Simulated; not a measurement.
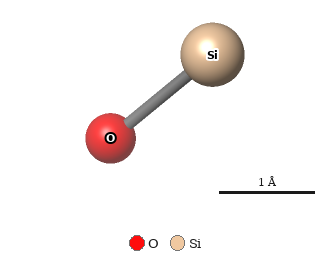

Fig. 1: The input geometry (ball-and-stick view, seen at an oblique angle). Bond lengths as drawn: O–Si 1.51 Å.

# Geometry relaxation, with input and output: SiO

- system: SiO, SMILES O=[Si]
- method: SVWN5/def2-TZVP, RKS

The geometry comes from this level: PBE0-D4/def2-TZVP. Figures and captions count atoms from 1; the log counts them from 0 in places.

### What the program printed
```
The last accepted step is kept in runs//last_step.txt (removed where the run ends without a failure and the disk answers)
Functional definition: SVWN5
  name "SVWN5"
  exchange = slater_x
  correlation = vwn5_c
403 factors; their error is unknown
mean field evaluation 1: about -9869.6685 eV, gradient 7.6e1 eV
mean field evaluation 2: about -9699.1117 eV, gradient 2.0e2 eV
mean field evaluation 4: about -9879.6919 eV, gradient 1.3e1 eV
mean field evaluation 8: about -9880.1441 eV, gradient 2.0e-1 eV
mean field -9880.13801522 eV, -363.0883750612 hartree, gradient 1.2e-5 eV, S^2 0.000000; 0 other end points of the search recorded, 0 dependent functions left out
the calculation of the forces begins
reference -9880.13803949 eV, -363.0883759532 hartree; 11, 11 occupied and 57, 57 virtual orbitals, 403 factors
relax step   1: F+E_penalty+E_count = -9880.13801522 eV  Δ(F+E_penalty+E_count) = +0.000e0 eV  max|allowed force component| = 3.557e-1 eV/Å  Δτ_max = 0.0000 Å  (25 SCF iters, accepted)
these checks for a lower state are left out or cut short: starts, cluster_reference, orbital_swaps, neighbouring_geometries, increment
403 factors; their error is unknown
mean field evaluation 16: about -9880.1453 eV, gradient 2.7e-1 eV
mean field -9880.13915410 eV, -363.0884169143 hartree, gradient 1.9e-5 eV, S^2 0.000000; 0 other end points of the search recorded, 0 dependent functions left out
the calculation of the forces begins
reference -9880.13917836 eV, -363.0884178060 hartree; 11, 11 occupied and 57, 57 virtual orbitals, 403 factors
relax step   2: F+E_penalty+E_count = -9880.13915410 eV  Δ(F+E_penalty+E_count) = -1.139e-3 eV  max|allowed force component| = 1.732e-1 eV/Å  Δτ_max = 0.0018 Å  (22 SCF iters, accepted)
these checks for a lower state are left out or cut short: starts, cluster_reference, orbital_swaps, neighbouring_geometries, increment
403 factors; their error is unknown
mean field -9880.13951465 eV, -363.0884301643 hartree, gradient 1.9e-5 eV, S^2 0.000000; 0 other end points of the search recorded, 0 dependent functions left out
the calculation of the forces begins
reference -9880.13953891 eV, -363.0884310558 hartree; 11, 11 occupied and 57, 57 virtual orbitals, 403 factors
relax step   3: F+E_penalty+E_count = -9880.13951465 eV  Δ(F+E_penalty+E_count) = -3.606e-4 eV  max|allowed force component| = 2.529e-3 eV/Å  Δτ_max = 0.0017 Å  (22 SCF iters, accepted)
these checks for a lower state are left out or cut short: starts, cluster_reference, orbital_swaps, neighbouring_geometries, increment
403 factors; their error is unknown
mean field evaluation 32: about -9880.1395 eV, gradient 1.5e-5 eV
mean field -9880.13951472 eV, -363.0884301669 hartree, gradient 1.5e-5 eV, S^2 0.000000; 0 other end points of the search recorded, 0 dependent functions left out
the calculation of the forces begins
reference -9880.13953898 eV, -363.0884310583 hartree; 11, 11 occupied and 57, 57 virtual orbitals, 403 factors
relax step   4: F+E_penalty+E_count = -9880.13951472 eV  Δ(F+E_penalty+E_count) = -6.995e-8 eV  max|allowed force component| = 9.154e-6 eV/Å  Δτ_max = 0.0000 Å  (16 SCF iters, accepted)
```

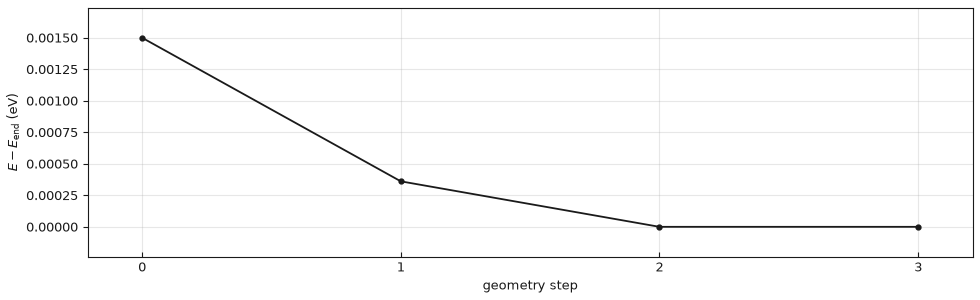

Fig. 2: Progress of the relaxation, step by step (the first geometry is step 0 here and step 1 in the log). Over 3 geometry steps the energy falls by 0.002 eV. The largest force component goes from 0.36 to under 0.0001 eV/Å. No atom moves by more than 0.005 Å after the best rigid fit. Distances before and after: O1–Si2 1.509 → 1.516 Å. (Atoms are counted from 1 in the order of the input.)

```
403 factors; their error is unknown
mean field -9880.13951472 eV, -363.0884301669 hartree, gradient 1.5e-5 eV, S^2 0.000000; 1 other end points of the search recorded, 0 dependent functions left out
the calculation of the forces begins
reference -9880.13953898 eV, -363.0884310583 hartree; 11, 11 occupied and 57, 57 virtual orbitals, 403 factors
Total energy: -9880.13953898 eV, -363.0884310583 hartree
Atom 0 at    -0.643762     0.232607    -0.325549 Å, force    -0.000009     0.000003    -0.000005 eV/Å
Atom 1 at     0.643762    -0.232607     0.325549 Å, force     0.000009    -0.000003     0.000005 eV/Å
Dipole moment:     0.514102    -0.185757     0.259980 e Å
```

### Trajectory as extended XYZ (Å, eV, eV/Å), 4 frames, from step=1 to step=4
```
2
Properties=species:S:1:pos:R:3:forces:R:3 step=1 energy=-9880.13802
O    -0.6407    0.2315   -0.3240   -0.3557   0.1285  -0.1799
Si    0.6407   -0.2315    0.3240    0.3557  -0.1285   0.1799
2
Properties=species:S:1:pos:R:3:forces:R:3 step=2 energy=-9880.13915
O    -0.6423    0.2321   -0.3248   -0.1732   0.0626  -0.0876
Si    0.6423   -0.2321    0.3248    0.1732  -0.0626   0.0876
2
Properties=species:S:1:pos:R:3:forces:R:3 step=3 energy=-9880.13952
O    -0.6437    0.2326   -0.3255   -0.0025   0.0009  -0.0013
Si    0.6437   -0.2326    0.3255    0.0025  -0.0009   0.0013
2
Properties=species:S:1:pos:R:3:forces:R:3 step=4 energy=-9880.13952
O    -0.6438    0.2326   -0.3255    0.0000   0.0000   0.0000
Si    0.6438   -0.2326    0.3255    0.0000   0.0000   0.0000
```

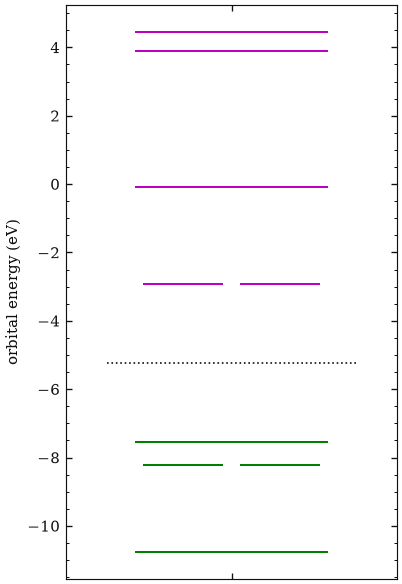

Fig. 3: Orbital energies near the frontier; the dotted line parts filled from empty levels, and levels within 0.02 eV of each other stand side by side. Highest filled −7.54 eV, lowest empty −2.94 eV, 4.60 eV apart.

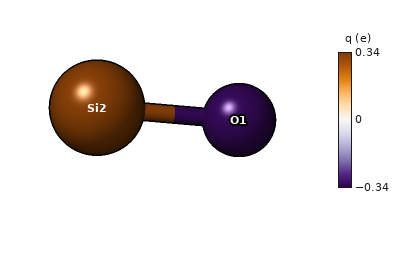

Fig. 4: Mulliken charges, as the colour of each atom (ball-and-stick view, seen at a tilt; atoms are numbered from 1 in the order of the input). By element: O −0.32 and Si +0.32 e.

The run was set up as follows.

### The input
```yaml
crystal:
  periodic: [false, false, false]
  atoms:
    - {symbol: O, position_ang: [-0.640700, 0.231500, -0.324000]}
    - {symbol: Si, position_ang: [0.640700, -0.231500, 0.324000]}
basis:
  gaussian:
    orbitals: def2-TZVP
output: {orbitals: {seedname: orbitals}}
hamiltonian:
  xc: {name: SVWN5}
relax:
  f_tol: 0.002
```

Launch command:
```bash
dft run molecule.yaml --threads 1 --pin off --max-ram 3480MiB --events-out events.jsonl --progress --plain --runs-dir runs
```

### Summary

- outcome: converged
- total energy: −363.088431 hartree
- basis functions: 68
- largest force: 0.000 eV/Å
- SCF solution under orbital rotations: stable
- HOMO: −7.54 eV
- LUMO: −2.94 eV
- dipole moment: 2.91 D
- hardware: 1 thread of Intel Xeon (Granite Rapids), 192 GiB of memory available, shared host
- wall time: 1 s
- peak memory: 0.11 GiB
